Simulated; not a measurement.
SiHBrF$_{4}$: several calculations on one system

Part 1: Relaxation

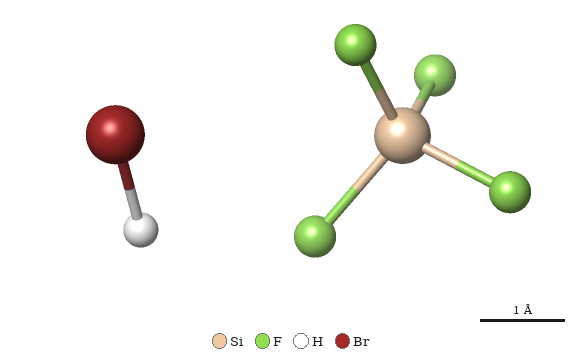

Starting structure of SiHBrF4. Style: ball-and-stick. Shown from a free direction.

The run was meant to prepare an end point of a later path (reaction) calculation, from a guessed geometry; whether the relaxed structure still is that end point isn't judged here.

Method: RKS PBE0-D4/def2-SVP.

The input:
```yaml
crystal:
  periodic: [false, false, false]
  atoms:
    - { symbol: Si, position_ang: [-0.729224, -0.601111, -0.180891] }
    - { symbol: F, position_ang: [0.70721, -0.749224, 0.582926] }
    - { symbol: F, position_ang: [-0.799953, -1.756283, -1.263474] }
    - { symbol: F, position_ang: [-1.864909, -0.805107, 0.905549] }
    - { symbol: F, position_ang: [-0.954753, 0.785681, -0.906817] }
    - { symbol: H, position_ang: [2.047014, 0.960661, 0.7877] }
    - { symbol: Br, position_ang: [1.594616, 2.165482, 0.074907] }
basis:
  gaussian: { orbitals: def2-SVP }
hamiltonian:
  xc: pbe0
  dispersion: d4
relax:
  f_tol: 0.03
  max_steps: 50
```

Launched with:
```bash
dft run input.yaml --threads 2 --pin off --max-ram 3072MiB --backend cpu --events-out ev --progress --plain --runs-dir out
```

Question: Where does the relaxation end?

Answer: The largest move after the best rigid fit is that of Br7, 0.63 Å. By element the largest moves are Br 0.63 Å, H 0.25 Å, F 0.22 Å, Si 0.13 Å. Some distances before and after: H6–Br7 1.471 → 1.423 Å, Si1–F2 1.634 → 1.595 Å. Bond angles that change, for instance: F2–Si1–F5 114.8° → 109.2°. The energy falls by 0.164 eV in 12 accepted moves (13 points after the start). The largest force component goes from 1.3 to 0.028 eV/Å. The line search rejected the trial step at point 7 of the run, counted from 0. Cost: 49 s on 2 threads of Arm Neoverse V1, with other jobs on the host, peak memory 0.27 GiB.

Final geometry:

```xyz
7

Si   -0.7996   -0.7040   -0.2071
F     0.6507   -0.7192    0.4568
F    -0.9153   -1.9313   -1.2025
F    -1.8879   -0.8301    0.9371
F    -0.9946    0.6533   -0.9978
H     1.9088    1.0632    0.6007
Br    2.0380    2.4682    0.4127
```

After the run, drawn alike:

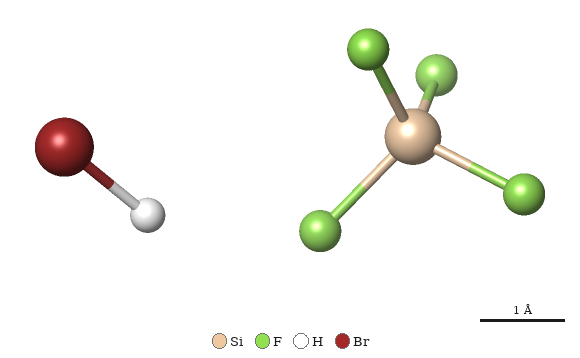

Part 2: Relaxation

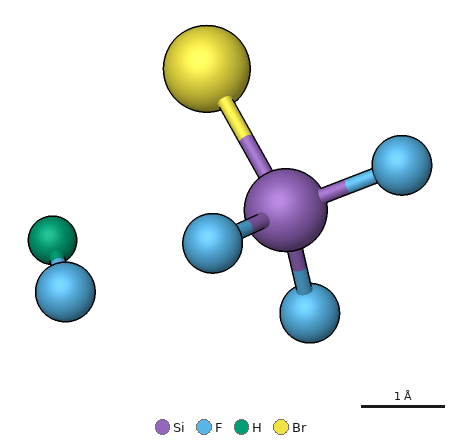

Starting structure of SiHBrF₄. A ball-and-stick model, seen at a tilt.

The run was meant to prepare an end point of a later path (reaction) calculation, from a guessed geometry; whether the relaxed structure still is that end point isn't judged here.

Computed with RKS PBE0-D4/def2-SVP.

The input:
```yaml
crystal:
  periodic: [false, false, false]
  atoms:
    - { symbol: Si, position_ang: [-0.761448, 0.137724, -0.460935] }
    - { symbol: F, position_ang: [1.515113, -1.02442, 1.067688] }
    - { symbol: F, position_ang: [-0.191834, -1.130122, -1.225656] }
    - { symbol: F, position_ang: [-1.337121, -0.240408, 0.968698] }
    - { symbol: F, position_ang: [-1.960314, 0.734014, -1.327764] }
    - { symbol: H, position_ang: [1.929741, -0.247089, 1.289706] }
    - { symbol: Br, position_ang: [0.805864, 1.770402, -0.311836] }
basis:
  gaussian: { orbitals: def2-SVP }
hamiltonian:
  xc: pbe0
  dispersion: d4
relax:
  f_tol: 0.03
  max_steps: 50
output:
  orbitals: {}
```

Run as
```bash
dft run input.yaml --threads 2 --pin off --max-ram 3072MiB --backend cpu --events-out ev --progress --plain --runs-dir out
```

**What does the optimiser find from here?**

Over 5 accepted moves (6 points after the start) the energy falls by 7.02 kJ/mol. The largest force component goes from 1 to 0.023 eV/Å. The line search rejected the trial step at point 2 of the run, counted from 0. The atom that moves furthest after the best rigid fit is F2 (0.14 Å). By element the largest moves are F 0.14 Å, H 0.13 Å, Br 0.05 Å, Si 0.05 Å. Near-neighbour distances that change, for instance: Si1–Br7 2.268 → 2.185 Å, F2–H6 0.909 → 0.924 Å. The run took 28 s on 2 threads of Arm Neoverse V1, with other jobs on the host, peak memory 0.28 GiB.

The structure at the end:

```xyz
7

Si   -0.7175    0.1516   -0.4466
F     1.3937   -0.9980    1.1283
F    -0.1489   -1.1150   -1.2204
F    -1.3056   -0.2486    0.9750
F    -1.9332    0.7199   -1.3112
H     1.9392   -0.2526    1.1640
Br    0.7723    1.7428   -0.2892
```

After the run, drawn alike:

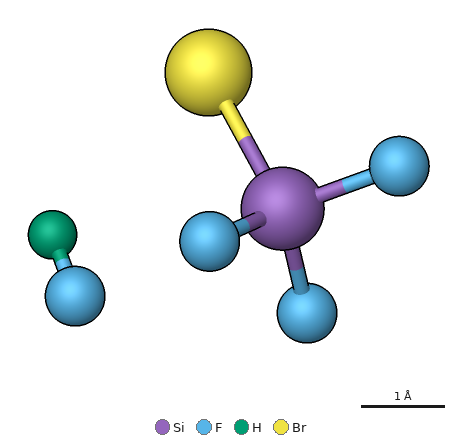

Limits of the set-up: the start holds two separate molecules, 2.8 Å apart at their closest, whose relative position is a soft coordinate.

Part 3: Path

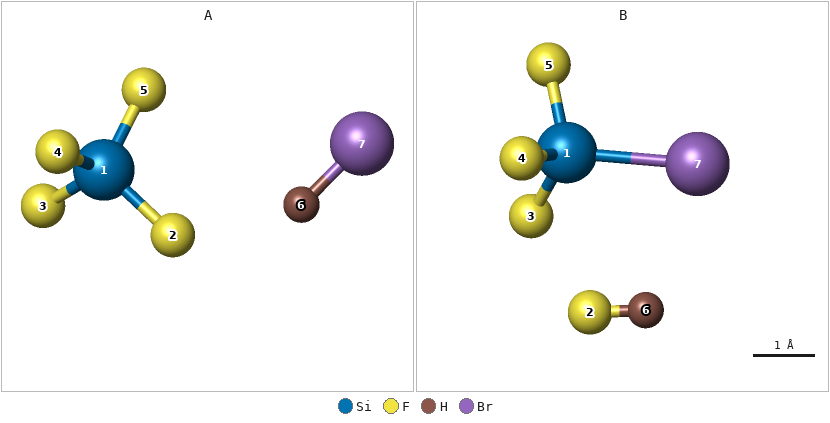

The two relaxed end points of a path for SiHBrF4. A ball-and-stick model, seen face on.

The calculation used RKS PBE0-D4/def2-SVP.

Run with 7 movable images; climbing image; force threshold 0.05 eV/Å; iteration limit 60.

Start:
```xyz
7

Si   -0.7998   -0.7044   -0.2049
F     0.6517   -0.7185    0.4563
F    -0.9169   -1.9329   -1.1988
F    -1.8859   -0.8297    0.9415
F    -0.9967    0.6519   -0.9966
H     1.9096    1.0644    0.5961
Br    2.0380    2.4693    0.4064
```

End:
```xyz
7

Si   -0.7254    0.1277   -0.4412
F     1.4296   -0.9480    1.1265
F    -0.1320   -1.1335   -1.2051
F    -1.2893   -0.2697    0.9909
F    -1.9636    0.6539   -1.3006
H     1.9562   -0.1885    1.1476
Br    0.7245    1.7582   -0.3181
```

What barrier does the band find between them, and by what path?

The energy climbs by 32.4 kcal/mol to image 4 and then falls by 21.2 kcal/mol, so the end point sits at +11.2 kcal/mol. Breaking: H6–Br7 (1.42 → 1.61 at the top → 2.73 Å), Si1–F2 (1.60 → 1.78 at the top → 2.87 Å). Forming: F2–H6 (2.19 → 1.24 at the top → 0.92 Å), Si1–Br7 (4.30 → 2.53 at the top → 2.19 Å). The band converged in 17 iterations, with a climbing image at the top. At the top, the vibrational analysis gives one imaginary mode (666i cm⁻¹), as a transition state must have.

Energies of the converged images:

```
image  path (Å)  E (kcal/mol)
    0      0.00           0.0
    1      0.85           0.0
    2      1.70           0.1
    3      2.54          11.9
    4      3.39          32.4
    5      3.80          24.1
    6      4.21          16.7
    7      4.62          12.4
    8      5.03          11.2
```

The geometry at the top of the path:

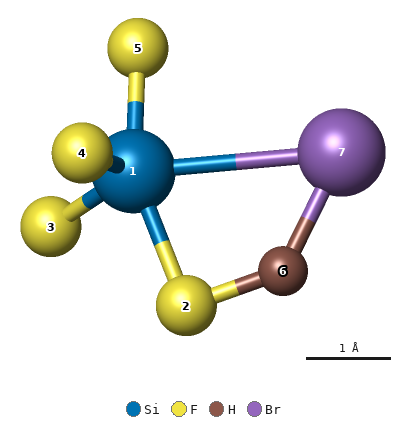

The run took 6.6 min on 2 threads of Arm Neoverse V1, with other jobs on the host, peak memory 0.28 GiB.
